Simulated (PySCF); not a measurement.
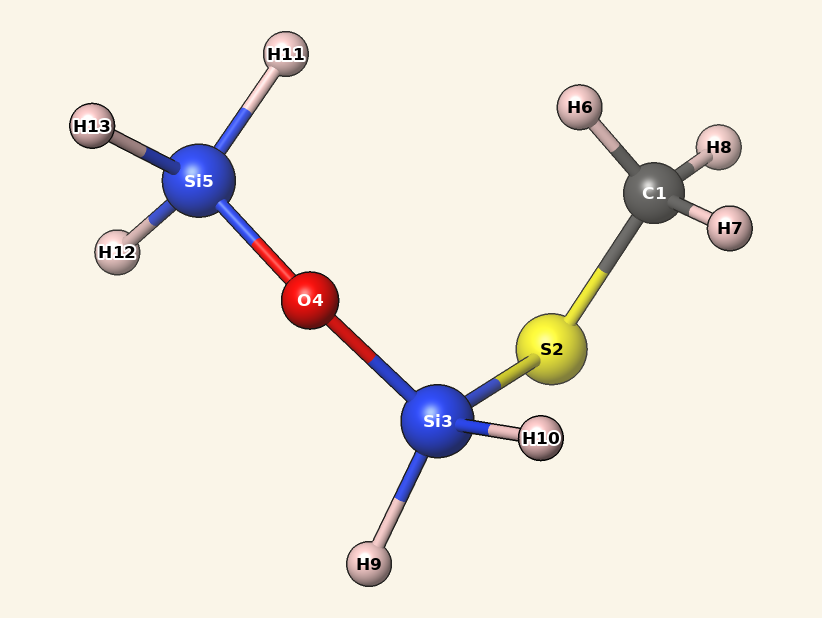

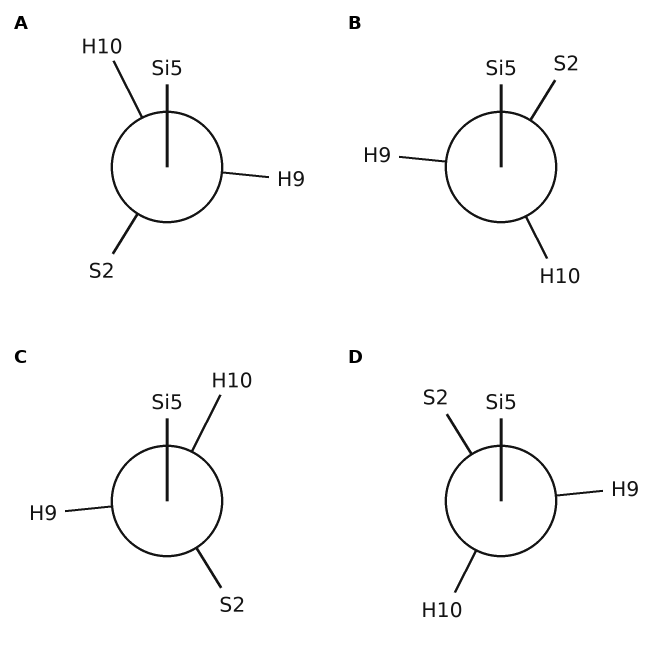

Distant atoms are faded towards the background colour. Bonds that would overlap in a projection are set slightly apart. Computed geometry: PBE0-D3(BJ)/def2-SVP optimisation. No frequency run is at hand to confirm it as a minimum.

Question: Which Newman projection shows the view along O4–Si3, with O4 in front?

Answer: B. The torsion angle Si5–O4–Si3–S2 is 32°, synclinal (gauche).

Timing: the PBE0-D3(BJ)/def2-SVP geometry optimisation behind this (13 atoms in its input) took 3.5 min (wall time) on one thread of Arm Neoverse V1, with a peak memory of 0.52 GiB. The host was shared, so the time is rough.
